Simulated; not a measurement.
# Atomic motion in the optical modes of BeH₂

BeH₂, trigonal, space group P3̄m1 (No. 164). The arrows show how the atoms move in three of the vibrations at the zone centre; half a period later all arrows turn round. Modes computed with LDA by linear response (a plane-wave cutoff of 1034 eV and 9 × 9 × 6 k-points), at the computed lattice constants.

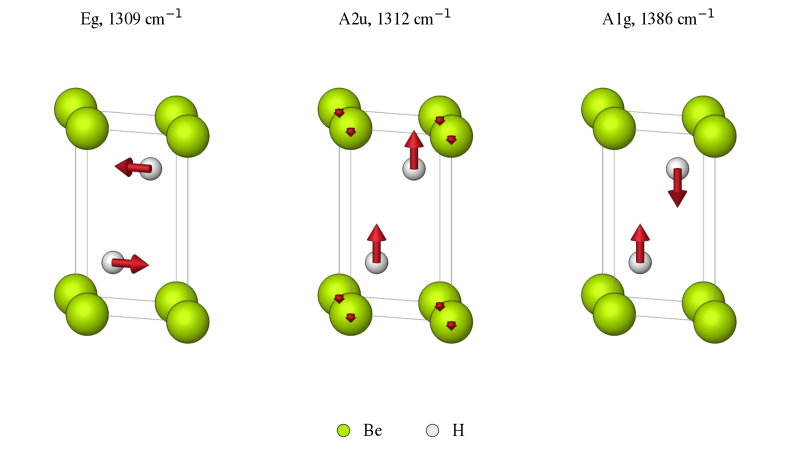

- The Eg mode at 1309 cm⁻¹ is twofold, so the motion can also point elsewhere; in it the Be atom stays at rest and the H atoms move. It absorbs no infrared light.
- The A2u mode at 1312 cm⁻¹: H has 82 % of the kinetic energy.
- The A1g mode at 1386 cm⁻¹: only H atoms move. It absorbs no infrared light.

The structure was drawn up for calculations; no measured crystal of this kind stands behind it.

The run (DFPT phonons, LDA, BeH2, 3 atoms, k-mesh 9×9×6, cutoff 1034 eV) took 11 s on 4 threads of Arm Neoverse V1, shared host.
